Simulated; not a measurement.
**Run report: C2H4SZn, single-point calculation**

- system: C2H4SZn, multiplicity 3
- method: UKS wB97M-V/def2-SVP

The geometry comes from this level: PBE0-D4/def2-TZVP.

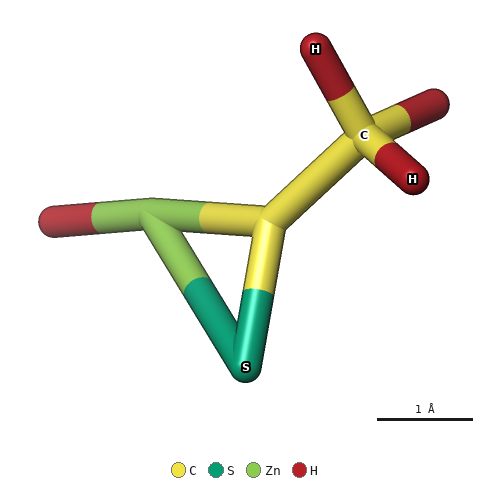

Figure 1. The input geometry (stick view, seen at a tilt). Sticks mark near contacts.

### Input
```yaml
crystal:
  periodic: [true, true, true]
  atoms:
    - {symbol: C, position_ang: [0.157845, 1.211035, -0.246330]}
    - {symbol: C, position_ang: [0.320093, -0.230528, 0.044792]}
    - {symbol: S, position_ang: [1.775464, -0.957645, 0.183259]}
    - {symbol: Zn, position_ang: [-0.856305, -1.743387, 0.358568]}
    - {symbol: H, position_ang: [-0.435715, 1.335989, -1.159195]}
    - {symbol: H, position_ang: [-0.428282, 1.682472, 0.550789]}
    - {symbol: H, position_ang: [1.114600, 1.729068, -0.355588]}
    - {symbol: H, position_ang: [-1.647700, -3.026994, 0.623694]}
basis:
  gaussian: {orbitals: def2-SVP}
magnetization: {spin_polarized: true, initial_magnetization: 2}
hamiltonian: {xc: {name: wB97M-V}}
```

Hardware: 4 threads of Arm Neoverse V1, 23 GiB of memory available, shared host.

Launch command:
```bash
dft run in.yaml --threads 4 --pin off --events-out ev --progress --plain --max-ram 10444MiB
```

### The program's output
```
Error: YAML parse error: error: line 2 column 3: crystal: missing field `lattice` (a structure is typed as `lattice` and `atoms`, a molecule's as `atoms` in Å alone, or read from a run's directory, `checkpoint`)
 --> <input>:2:3
  |
1 | crystal:
2 |   periodic: [true, true, true]
  |   ^ crystal: missing field `lattice` (a structure is typed as `lattice` and `atoms`, a molecule's as `atoms` in Å alone, or read from a run's directory, `checkpoint`)
3 |   atoms:
4 |     - {symbol: C, position_ang: [0.157845, 1.211035, -0.246330]}
  |
```

### What the run reported

- outcome: refused by the program

The input was spoiled on purpose: periodic. The program refused the input: “YAML parse error: error: line 2 column 3: crystal: missing field `lattice` (a structure is typed as `lattice` and `atoms`, a molecule's as `atoms` in Å alone, or read from a run's directory, `checkpoint`) --> <input>:2:3 | 1 | crystal: 2 | periodic: [true, true, true] | ^ crystal: missing field `lattice` (a structure …”

Run time: the run behind this (8 atoms in its input) lasted 0.05 s of wall time on 4 threads of Arm Neoverse V1. The machine was shared, so the time is rough. The program was a development build.
